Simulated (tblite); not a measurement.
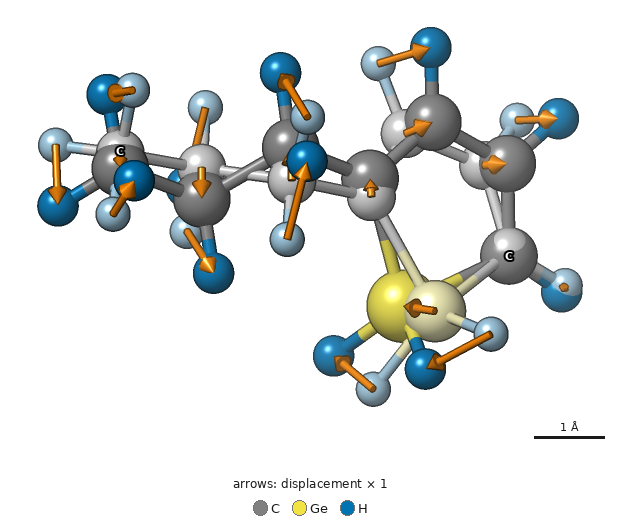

This is a relaxation of C7H12Ge. The starting structure is drawn faded, the final one solid; orange arrows show the displacements, at their true length. The two geometries are superimposed by the best rigid fit.

A ball-and-stick model, seen from a free direction.

All numbers below come from tblite 0.8.0, GFN2-xTB geometry optimisation, gas phase. 

> Which element moves most?

Hydrogen: up to 1.20 Å, against 0.63 Å for germanium.

> What did the optimiser do to the structure, and how much energy did it gain?

Over 144 geometry steps the energy falls by 8.00 kcal/mol. The largest moves after the best rigid fit, 1.20 Å, are those of H atoms. Largest moves by element: H 1.20 Å, Ge 0.63 Å, C 0.51 Å. Near-neighbour distances that change, for instance: C–Ge 1.898 → 1.968 Å, C–Ge 1.903 → 1.949 Å, Ge–H 1.549 → 1.503 Å, C–H 1.122 → 1.093 Å. Bond angles that change, for instance: H–Ge–H 117.1° → 107.0°, Ge–C–H 124.7° → 129.2°, C–C–Ge 111.7° → 107.5°. Among other motions, torsion angles change about C–C by about 65°.

The GFN2-xTB geometry optimisation behind this (20 atoms in its input) took 3.5 s of wall time on one thread of Intel Xeon at 2.5 GHz, with a peak memory of 0.18 GiB. The host was shared, so the time is rough.
